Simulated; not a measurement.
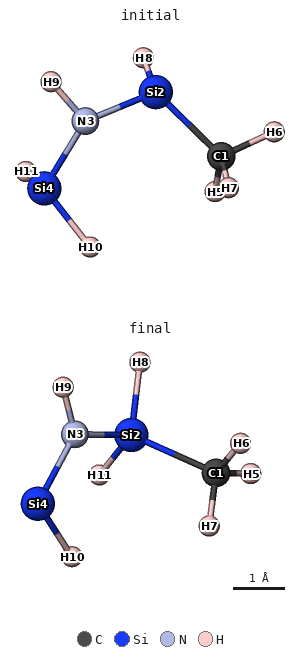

The structure of CH₇NSi₂ (coarse preliminary run) before (top) and after (bottom) a relaxation, at one scale.

Style: ball-and-stick. Shown face on.

The start comes from a force field.

All numbers below come from RKS PBE-D4/def2-SVP.

The input:
```yaml
crystal:
  periodic: [false, false, false]
  atoms:
    - {symbol: C, position_ang: [-1.016000, 1.227900, -0.222400]}
    - {symbol: Si, position_ang: [-0.538200, 0.009000, 1.027500]}
    - {symbol: N, position_ang: [0.946800, -0.496000, 0.881500]}
    - {symbol: Si, position_ang: [1.729600, -0.989600, -0.471900]}
    - {symbol: H, position_ang: [-1.158600, 0.821100, -1.247200]}
    - {symbol: H, position_ang: [-2.037100, 1.712900, 0.032900]}
    - {symbol: H, position_ang: [-0.320600, 2.099400, -0.293100]}
    - {symbol: H, position_ang: [-1.381200, -1.159400, 0.989000]}
    - {symbol: H, position_ang: [1.259400, -1.055500, 1.727100]}
    - {symbol: H, position_ang: [1.584100, 0.028500, -1.510100]}
    - {symbol: H, position_ang: [0.997100, -2.255300, -0.892700]}
basis:
  gaussian: {orbitals: def2-SVP}
hamiltonian: {xc: pbe, dispersion: d4}
relax: {f_tol: 0.03, max_steps: 200}
```

Command:
```bash
dft run in.yaml --threads 2 --pin off --events-out ev --progress --plain --max-ram 4352MiB
```

Q: Describe what moved and what it gained.

A: H11 moves most after the best rigid fit: 1.54 Å. By element the largest moves are H 1.54 Å, Si 1.40 Å, C 0.27 Å, N 0.21 Å. Among the contacts that change: Si4–H11 1.522 → 3.587 Å, Si2–H11 3.342 → 1.503 Å, Si2–N3 1.575 → 1.785 Å, N3–Si4 1.640 → 1.748 Å. New bonds form: Si2–H11 (3.34 → 1.50 Å). Bonds break: Si4–H11 (1.52 → 3.59 Å). Among the angles between lasting bonds that change: N3–Si4–H10 109.2° → 93.4°, Si4–N3–H9 111.0° → 116.1°, Si2–C1–H5 115.1° → 110.7°. The energy falls by 3.331 eV in 27 accepted moves (29 points after the start). Largest force component: 6.3 eV/Å at the start, 0.0086 eV/Å at the end. The line search rejected the trial steps at points 15, 22 of the run, counted from 0.

Time and hardware: the run behind this (11 atoms in its input) needed 61 s of wall time on 2 threads of Arm Neoverse V1. The host was shared with other jobs. The program was a development build.
